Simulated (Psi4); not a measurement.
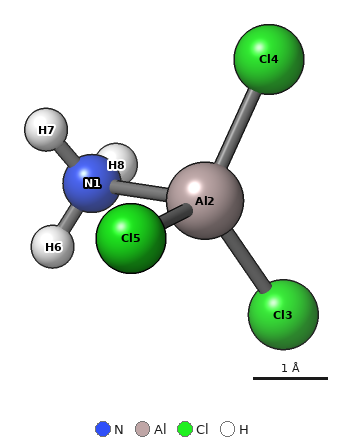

**Figure 1.** The structure as given in the input (ball-and-stick view, seen at a tilt; atoms are numbered from 1 in the order of the input). Sticks mark near contacts.

Energy and gradient calculation, with input and output: AlNH₃Cl₃

AlNH₃Cl₃, computed with r2SCAN/def2-SVPD, RKS (Psi4 1.11).

The geometry comes from this level: PBE0-D4/def2-TZVP.

## The program's output
```
Psi4 1.11 release

gradient() will perform analytic gradient computation.

   => Loading Basis Set <=

    Name: DEF2-SVPD
    Role: ORBITAL
    Keyword: BASIS

         ---------------------------------------------------------
                                   SCF
                              RKS Reference
                        1 Threads,   1525 MiB Core
         ---------------------------------------------------------

  ==> Geometry <==

    Molecular point group: c1
    Full point group: C1

    Geometry (in Angstrom), charge = 0, multiplicity = 1:

       Center              X                  Y                   Z               Mass
    ------------   -----------------  -----------------  -----------------  -----------------
         N           -1.412182392870    -0.477079391247     1.399425291950    14.003074004430
         AL          -0.033282392870    -0.011379391247     0.032725291950    26.981538530000
         CL           1.408917607130    -1.511679391247     0.388225291950    34.968852682000
         CL          -1.155082392870    -0.186879391247    -1.747074708050    34.968852682000
         CL           0.481017607130     1.946920608753     0.630825291950    34.968852682000
         H           -1.020282392870    -0.436779391247     2.336325291950     1.007825032230
         H           -2.195582392870     0.169020608753     1.357025291950     1.007825032230
         H           -1.769182392870    -1.416379391247     1.246925291950     1.007825032230

  Running in c1 symmetry.

  Rotational constants: A =      0.05337  B =      0.05335  C =      0.03719 [cm^-1]
  Rotational constants: A =   1599.96001  B =   1599.24391  C =   1114.88897 [MHz]
  Nuclear repulsion =  420.704226816313280

  Charge       = 0
  Multiplicity = 1
  Electrons    = 74
  Nalpha       = 37
  Nbeta        = 37

  ==> Algorithm <==

  SCF Algorithm Type is DF.
  DIIS enabled.
  MOM disabled.
  Fractional occupation disabled.
  Guess Type is SAD.
  Energy threshold   = 1.00e-08
  Density threshold  = 1.00e-08
  Integral threshold = 1.00e-12

  ==> Primary Basis <==

  Basis Set: DEF2-SVPD
    Blend: DEF2-SVPD
    Number of shells: 63
    Number of basis functions: 149
    Number of Cartesian functions: 159
    Spherical Harmonics?: true
    Max angular momentum: 2

  ==> DFT Potential <==

   => LibXC <=

    Version 7.1.2

   => Composite Functional: R2SCAN <=

    r2SCAN Meta-GGA XC Functional  (0.1021/acs.jpclett.0c02405)

    Deriv               =              1
    GGA                 =           TRUE
    Meta                =           TRUE

    Exchange Hybrid     =          FALSE
    MP2 Hybrid          =          FALSE

   => Exchange Functionals <=

    1.0000   XC_MGGA_X_R2SCAN

   => Correlation Functionals <=

    1.0000   XC_MGGA_C_R2SCAN

   => LibXC Density Thresholds  <==

    XC_MGGA_C_R2SCAN:  1.00E-15
    XC_MGGA_X_R2SCAN:  1.00E-11

   => Molecular Quadrature <=

    Radial Scheme          =       TREUTLER
    Pruning Scheme         =           NONE
    Nuclear Scheme         =       TREUTLER

    Blocking Scheme        =         OCTREE
    BS radius alpha        =              1
    Pruning alpha          =              1
    Radial Points          =             75
    Spherical Points       =            302
    Total Points           =         172595
    Total Blocks           =           1392
    Max Points             =            256
    Max Functions          =            141
    Weights Tolerance      =       1.00E-15

   => Loading Basis Set <=

    Name: (DEF2-SVPD AUX)
    Role: JKFIT
    Keyword: DF_BASIS_SCF

  ==> Integral Setup <==

  DFHelper Memory: AOs need 0.112 GiB; user supplied 0.112 GiB.
  SCF_SUBTYPE=INCORE selected. In-core MEM_DF algorithm will be used.
  Using in-core AOs.

  ==> MemDFJK: Density-Fitted J/K Matrices <==

    J tasked:                   Yes
    K tasked:                    No
    wK tasked:                   No
    Memory [MiB]:               114
    Algorithm:                 Core
    Schwarz Cutoff:           1E-12
    Mask sparsity (%):       1.9278
    Fitting Condition:        1E-10

   => Auxiliary Basis Set <=

  Basis Set: (DEF2-SVPD AUX)
    Blend: DEF2-UNIVERSAL-JKFIT
    Number of shells: 195
    Number of basis functions: 643
    Number of Cartesian functions: 773
    Spherical Harmonics?: true
    Max angular momentum: 4

  Cached 50.0% of DFT collocation blocks in 0.735 [GiB].

  Minimum eigenvalue in the overlap matrix is 1.4927243801E-04.
  Reciprocal condition number of the overlap matrix is 1.6332589384E-05.
    Using symmetric orthogonalization.

  ==> Pre-Iterations <==

  SCF Guess: Superposition of Atomic Densities via on-the-fly atomic UHF (no occupation information).

   -------------------------
    Irrep   Nso     Nmo
   -------------------------
     A        149     149
   -------------------------
    Total     149     149
   -------------------------

  ==> Iterations <==

                           Total Energy        Delta E     RMS |[F,P]|

   @DF-RKS iter SAD: -1678.88705159785104   -1.67889e+03   0.00000e+00
   @DF-RKS iter   1: -1678.93760078569062   -5.05492e-02   5.14500e-03 ADIIS/DIIS
   @DF-RKS iter   2: -1678.76445264370409    1.73148e-01   6.40287e-03 ADIIS/DIIS
   @DF-RKS iter   3: -1679.19137189113894   -4.26919e-01   8.15290e-04 ADIIS/DIIS
   @DF-RKS iter   4: -1679.19840951410242   -7.03762e-03   1.85811e-04 ADIIS/DIIS
   @DF-RKS iter   5: -1679.19876603380112   -3.56520e-04   6.22540e-05 DIIS
   @DF-RKS iter   6: -1679.19881563634294   -4.96025e-05   1.29590e-05 DIIS
   @DF-RKS iter   7: -1679.19881790343220   -2.26709e-06   2.56659e-06 DIIS
   @DF-RKS iter   8: -1679.19881798295000   -7.95178e-08   6.91844e-07 DIIS
   @DF-RKS iter   9: -1679.19881798977417   -6.82417e-09   3.96698e-08 DIIS
   @DF-RKS iter  10: -1679.19881798979259   -1.84173e-11   6.79112e-09 DIIS
  Energy and wave function converged.

  ==> Post-Iterations <==

   Electrons on quadrature grid:
      Ntotal   =   74.0000128872 ; deviation = 1.289e-05

    Orbital Energies [Eh]
    ---------------------

    Doubly Occupied:

       1A   -101.158115     2A   -101.158096     3A   -101.158089
       4A    -55.825263     5A    -14.280314     6A     -9.355499
       7A     -9.355488     8A     -9.355483     9A     -7.102309
      10A     -7.102280    11A     -7.102274    12A     -7.098316
      13A     -7.098303    14A     -7.098298    15A     -7.098015
      16A     -7.098011    17A     -7.097990    18A     -4.126350
      19A     -2.667606    20A     -2.666408    21A     -2.666402
      22A     -0.934841    23A     -0.773448    24A     -0.758706
      25A     -0.758692    26A     -0.549617    27A     -0.549598
      28A     -0.455956    29A     -0.380014    30A     -0.350290
      31A     -0.350274    32A     -0.303423    33A     -0.303329
      34A     -0.303315    35A     -0.293900    36A     -0.293885
      37A     -0.279379

    Virtual:

      38A     -0.033191    39A      0.009563    40A      0.044575
      41A      0.044613    42A      0.060938    43A      0.060998
      44A      0.061605    45A      0.071316    46A      0.090083
      47A      0.090111    48A      0.100168    49A      0.104775
      50A      0.104787    51A      0.112760    52A      0.117753
      53A      0.117758    54A      0.145899    55A      0.145953
      56A      0.148974    57A      0.159950    58A      0.159971
      59A      0.172971    60A      0.187509    61A      0.204586
      62A      0.204611    63A      0.220293    64A      0.245311
      65A      0.245318    66A      0.257878    67A      0.269091
      68A      0.269114    69A      0.288752    70A      0.288769
      71A      0.291476    72A      0.317105    73A      0.317125
      74A      0.318062    75A      0.333266    76A      0.333287
      77A      0.355858    78A      0.371757    79A      0.372485
      80A      0.372515    81A      0.395456    82A      0.395484
      83A      0.396828    84A      0.418893    85A      0.438884
      86A      0.438920    87A      0.449969    88A      0.486664
      89A      0.496438    90A      0.496443    91A      0.513245
      92A      0.513335    93A      0.533740    94A      0.620726
      95A      0.620756    96A      0.627033    97A      0.692914
      98A      0.692955    99A      0.767308   100A      0.767339
     101A      0.772878   102A      0.904101   103A      0.904123
     104A      0.926994   105A      0.939095   106A      0.939127
     107A      0.960871   108A      1.005132   109A      1.005185
     110A      1.010655   111A      1.019391   112A      1.019733
     113A      1.031953   114A      1.032027   115A      1.041373
     116A      1.044476   117A      1.044537   118A      1.073484
     119A      1.073546   120A      1.116592   121A      1.130040
     122A      1.156847   123A      1.156921   124A      1.206973
     125A      1.207045   126A      1.256121   127A      1.268689
     128A      1.268704   129A      1.323594   130A      1.460355
     131A      1.460376   132A      1.493538   133A      1.584138
     134A      1.598051   135A      1.598088   136A      1.661509
     137A      1.853234   138A      1.853284   139A      2.005909
     140A      2.005952   141A      2.085516   142A      2.099167
     143A      2.099194   144A      2.505790   145A      2.805707
     146A      2.805732   147A      3.001468   148A      3.496454
     149A      3.496496

    Final Occupation by Irrep:
              A
    DOCC [    37 ]
    NA   [    37 ]
    NB   [    37 ]

  @DF-RKS Final Energy: -1679.19881798979259

   => Energetics <=

    Nuclear Repulsion Energy =            420.7042268163132803
    One-Electron Energy =               -3158.4552034316784557
    Two-Electron Energy =                1169.9517978526939714
    DFT Exchange-Correlation Energy =    -111.3996392271213693
    Empirical Dispersion Energy =           0.0000000000000000
    VV10 Nonlocal Energy =                  0.0000000000000000
    Total Energy =                      -1679.1988179897925875

Computation Completed

Properties will be evaluated at   0.000000,   0.000000,   0.000000 [a0]

Properties computed using the SCF density matrix

 Multipole Moments:

 ------------------------------------------------------------------------------------
     Multipole            Electronic (a.u.)      Nuclear  (a.u.)        Total (a.u.)
 ------------------------------------------------------------------------------------

 L = 1.  Multiply by 2.5417464519 to convert [e a0] to [Debye]
 Dipole X            :          3.6177263           -5.3110697           -1.6933435
 Dipole Y            :          1.2221578           -1.7942476           -0.5720898
 Dipole Z            :         -3.5856229            5.2634005            1.6777776
 Magnitude           :                                                    2.4514560

 ------------------------------------------------------------------------------------

	total time  =         14 seconds =       0.23 minutes

         ------------------------------------------------------------
                                   SCF GRAD
         ------------------------------------------------------------

  ==> Geometry <==

    Molecular point group: c1
    Full point group: C1

    Geometry (in Angstrom), charge = 0, multiplicity = 1:

       Center              X                  Y                   Z               Mass
    ------------   -----------------  -----------------  -----------------  -----------------
         N           -1.412182392870    -0.477079391247     1.399425291950    14.003074004430
         AL          -0.033282392870    -0.011379391247     0.032725291950    26.981538530000
         CL           1.408917607130    -1.511679391247     0.388225291950    34.968852682000
         CL          -1.155082392870    -0.186879391247    -1.747074708050    34.968852682000
         CL           0.481017607130     1.946920608753     0.630825291950    34.968852682000
         H           -1.020282392870    -0.436779391247     2.336325291950     1.007825032230
         H           -2.195582392870     0.169020608753     1.357025291950     1.007825032230
         H           -1.769182392870    -1.416379391247     1.246925291950     1.007825032230

  Nuclear repulsion =  420.704226816313280

  ==> Basis Set <==

  Basis Set: DEF2-SVPD
    Blend: DEF2-SVPD
    Number of shells: 63
    Number of basis functions: 149
    Number of Cartesian functions: 159
    Spherical Harmonics?: true
    Max angular momentum: 2

  ==> DFJKGrad: Density-Fitted SCF Gradients <==

    Gradient:                    1
    J tasked:                  Yes
    K tasked:                   No
    wK tasked:                  No
    Integrals threads:           1
    Memory [MiB]:             1144
    Schwarz Cutoff:          1E-12
    Fitting Condition:       1E-10

   => Auxiliary Basis Set <=

  Basis Set: (DEF2-SVPD AUX)
    Blend: DEF2-UNIVERSAL-JKFIT
    Number of shells: 195
    Number of basis functions: 643
    Number of Cartesian functions: 773
    Spherical Harmonics?: true
    Max angular momentum: 4

  ==> DFT Potential <==

   => LibXC <=

    Version 7.1.2

   => Composite Functional: R2SCAN <=

    r2SCAN Meta-GGA XC Functional  (0.1021/acs.jpclett.0c02405)

    Deriv               =              1
    GGA                 =           TRUE
    Meta                =           TRUE

    Exchange Hybrid     =          FALSE
    MP2 Hybrid          =          FALSE

   => Exchange Functionals <=

    1.0000   XC_MGGA_X_R2SCAN

   => Correlation Functionals <=

    1.0000   XC_MGGA_C_R2SCAN

   => LibXC Density Thresholds  <==

    XC_MGGA_C_R2SCAN:  1.00E-15
    XC_MGGA_X_R2SCAN:  1.00E-11

   => Molecular Quadrature <=

    Radial Scheme          =       TREUTLER
    Pruning Scheme         =           NONE
    Nuclear Scheme         =       TREUTLER

    Blocking Scheme        =         OCTREE
    BS radius alpha        =              1
    Pruning alpha          =              1
    Radial Points          =             75
    Spherical Points       =            302
    Total Points           =         172595
    Total Blocks           =           1392
    Max Points             =            256
    Max Functions          =            141
    Weights Tolerance      =       1.00E-15

  -Total Gradient:
     Atom            X                  Y                   Z
    ------   -----------------  -----------------  -----------------
       1       -0.003669194196    -0.001207796167     0.003643772922
       2        0.001117806125     0.000374553684    -0.001160168224
       3       -0.005015954946     0.005446125620    -0.001348149173
       4        0.004131279569     0.000663560902     0.006358168030
       5       -0.001822505582    -0.006766898629    -0.002136234452
       6       -0.000962415829     0.000044777519    -0.004440315218
       7        0.003838085084    -0.002420296065    -0.000456869176
       8        0.002101336662     0.004037321308    -0.000009762111

	total time  =          3 seconds =       0.05 minutes
```

## Standard output
```
gradient / Eh bohr^-1
[[-3.669e-03 -1.208e-03  3.644e-03]
 [ 1.118e-03  3.750e-04 -1.160e-03]
 [-5.016e-03  5.446e-03 -1.348e-03]
 [ 4.131e-03  6.640e-04  6.358e-03]
 [-1.823e-03 -6.767e-03 -2.136e-03]
 [-9.620e-04  4.500e-05 -4.440e-03]
 [ 3.838e-03 -2.420e-03 -4.570e-04]
 [ 2.101e-03  4.037e-03 -1.000e-05]]
CURRENT ENERGY                                  -1679.1988179898
CURRENT REFERENCE ENERGY                        -1679.1988179898
DD SOLVATION ENERGY                                 0.0000000000
DFT FUNCTIONAL TOTAL ENERGY                     -1679.1988179898
DFT TOTAL ENERGY                                -1679.1988179898
DFT VV10 ENERGY                                     0.0000000000
DFT XC ENERGY                                    -111.3996392271
GRID ELECTRONS ALPHA                               37.0000064436
GRID ELECTRONS BETA                                37.0000064436
GRID ELECTRONS TOTAL                               74.0000128872
NUCLEAR REPULSION ENERGY                          420.7042268163
ONE-ELECTRON ENERGY                             -3158.4552034317
PCM POLARIZATION ENERGY                             0.0000000000
PE ENERGY                                           0.0000000000
SCF ITERATION ENERGY                            -1679.1988179898
SCF ITERATIONS                                     10.0000000000
SCF TOTAL ENERGY                                -1679.1988179898
TWO-ELECTRON ENERGY                              1169.9517978527
XC GRID RADIAL POINTS                              75.0000000000
XC GRID SPHERICAL POINTS                          302.0000000000
XC GRID TOTAL POINTS                           172595.0000000000
```

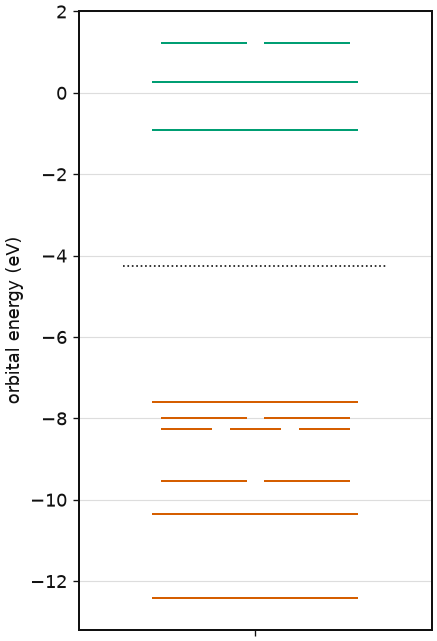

**Figure 2.** Orbital energies near the frontier; the dotted line parts filled from empty levels, and levels within 0.02 eV of each other stand side by side. Highest filled −7.60 eV, lowest empty −0.90 eV, 6.70 eV apart.

This output came from the following input.

## Input (job.py)
```python
import psi4

psi4.set_memory('1600 MB')
psi4.set_num_threads(1)
psi4.set_output_file('psi4.out', False)

m = psi4.geometry("""
N     -0.688700    -0.243700     0.686900
Al     0.690200     0.222000    -0.679800
Cl     2.132400    -1.278300    -0.324300
Cl    -0.431600     0.046500    -2.459600
Cl     1.204500     2.180300    -0.081700
H     -0.296800    -0.203400     1.623800
H     -1.472100     0.402400     0.644500
H     -1.045700    -1.183000     0.534400
symmetry c1
""")

psi4.set_options({
    'basis': 'def2-SVPD',
    'reference': 'rks',
    'scf_type': 'df',
})

e = psi4.gradient('R2SCAN')
print('gradient / Eh bohr^-1')
print(e.np.round(6))
for k, v in sorted(psi4.core.scalar_variables().items()):
    print(f'{k:45s} {v:18.10f}')
```

Launch command:
```bash
python job.py
```

## Results in brief

- outcome: converged
- total energy: −1679.198818 hartree
- basis functions: 149
- largest force: 0.391 eV/Å
- HOMO: −7.60 eV
- LUMO: −0.90 eV
- dipole moment: 6.23 D
- hardware: 1 thread of Intel Xeon (Granite Rapids), 12 GiB of memory available, shared host
- wall time: 17 s
- peak memory: 1.1 GiB
